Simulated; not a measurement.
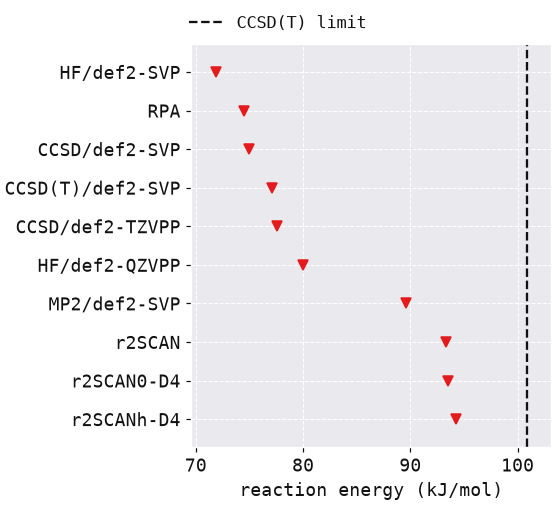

Electronic reaction energy of SnH₂I₂ ([I][SnH2][I]) + H₂ ([H][H]) → SnH₃I ([SnH3][I]) + HI (I) (SMILES in brackets) at several levels (functionals in def2-TZVPP unless a basis is named), isolated molecules at PBE0-D4 triple-zeta geometries, minima by their frequencies, no zero-point or thermal terms. The line is frozen-core CCSD(T) at the basis limit (MP2 extrapolated from triple and quadruple zeta, plus CCSD(T) less MP2 in a smaller set). RPA holds a correlation term that converges slowly with the basis, so part of the distance to the limit is basis error. No dispersion term is added to r2SCAN. The distance of HF/def2-SVP, CCSD/def2-SVP, CCSD(T)/def2-SVP, CCSD/def2-TZVPP and MP2/def2-SVP to the limit includes basis error. Core potentials past Kr. The limit lies 19.3 kJ/mol from CCSD(T)/def2-TZVPP, so the line itself is uncertain by a part of that.

> What range do the values span, the line included?

From 71.9 kJ/mol (HF/def2-SVP) to 100.8 kJ/mol (CCSD(T) limit).

> What do zero-point energy and temperature add?

Zero-point change 2.9 kJ/mol; at 298.15 K and 1 bar the CCSD(T) limit plus thermal terms gives an enthalpy of reaction of 100.2 and a free energy of 95.0 kJ/mol (harmonic PBE0-D4 modes, ideal gas).

Caveats: outer-core shells are correlated without core-valence functions, which makes the correlated values less sure; spin-orbit coupling is left out, and with Sn and I it can shift these values.
